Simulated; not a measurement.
Al2FHO2

```yaml
atoms:
  - { symbol: Al, position_ang: [-1.0066, 0.5608, 0.2751] }
  - { symbol: Al, position_ang: [1.0924, 0.5760, 1.4408] }
  - { symbol: F, position_ang: [-2.4425, 0.5505, -0.5223] }
  - { symbol: O, position_ang: [-0.4081, 1.4740, 1.6348] }
  - { symbol: O, position_ang: [0.4740, -0.3374, 0.0701] }
  - { symbol: H, position_ang: [2.4615, 0.5861, 2.2010] }
```

Geometry: B3LYP/6-31G*.

These are results of an electronic-structure code, isolated molecule in a Gaussian basis; Kohn-Sham density functional theory, functional PBE0, not measurements.

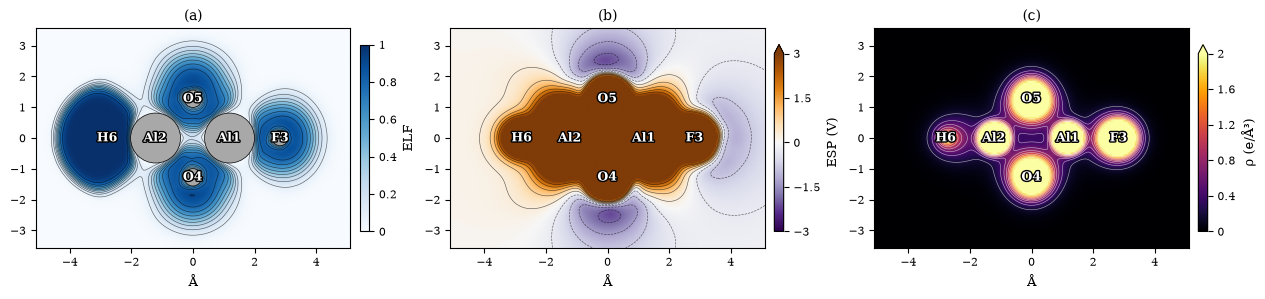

Figure 1. (a) electron localisation function; (b) electrostatic potential; (c) total electron density on the molecular plane. Grey discs cover the atomic cores in the ELF map.

### What do the fields say about this system?

- The section cuts through Al, F, O and H sites.
- Al–F (1.64 Å): ρ is about 0.93 e/Å³ halfway; the ELF peaks at about 0.85 in the valence shell of F, 0.6 Å from its nucleus, and is about 0.35 at the midpoint.
- Al–O (1.74 Å): the density is about 0.86 e/Å³ at the midpoint; the ELF peaks at about 0.85 in the valence shell of O, 0.6 Å from its nucleus, and is about 0.50 at the midpoint.
- Al–Al (2.40 Å): ρ at the midpoint is about 0.36 e/Å³; the ELF is about 0.20 at the midpoint.
- Al–H (1.57 Å): ρ at the midpoint is about 0.58 e/Å³; the ELF climbs to about 1 towards the hydrogen.
- The ELF also peaks beside O4, F3 and O5, away from the bonds: lone-pair regions.
- In this plane, outside the dense part of the molecule, the potential is most negative (−2.1 V) near O4 and O5.

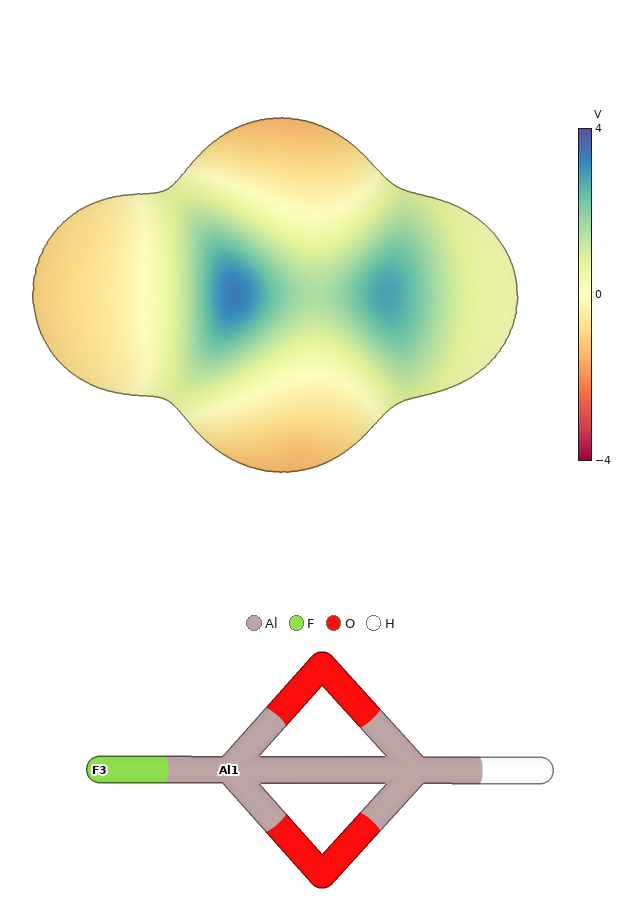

Figure 2. The electrostatic potential painted on the density surface at 0.001 e/bohr³, seen at a tilt; red is negative and blue positive. The bare structure is drawn below in the same view.

### Where is the surface potential most negative and most positive?

The most negative region (about −1.4 V) lies over O4 and O5, the most positive (about +3.2 V) over Al1.

### What dipole moment does the calculation give?

Its dipole moment is 1.65 D.

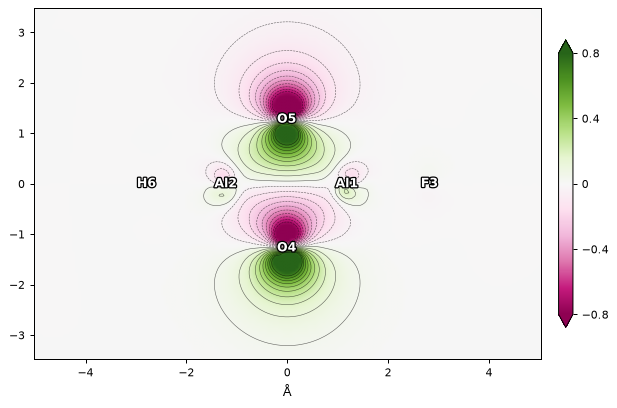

Figure 3. One frontier orbital on the molecular plane (values in Å⁻³ᐟ²; the overall sign is arbitrary).

### Which orbital is it: HOMO or LUMO?

The HOMO, at −8.59 eV. It lies mainly on O4 (about 45 %) and O5 (about 45 %); it is symmetric in the molecular plane (an in-plane orbital: σ, lone-pair or in-plane π type); largely a combination of lone pairs on O4 and O5.

Run time: the run behind this (6 atoms in its input) needed 7.2 s of wall time on one thread of Intel Xeon 6975P-C (Granite Rapids). The command was `dft run input.yaml --threads 1 --pin off --max-ram 2610MiB --events-out events.jsonl --progress --plain --runs-dir runs`. The host was shared, and the program was a development build.
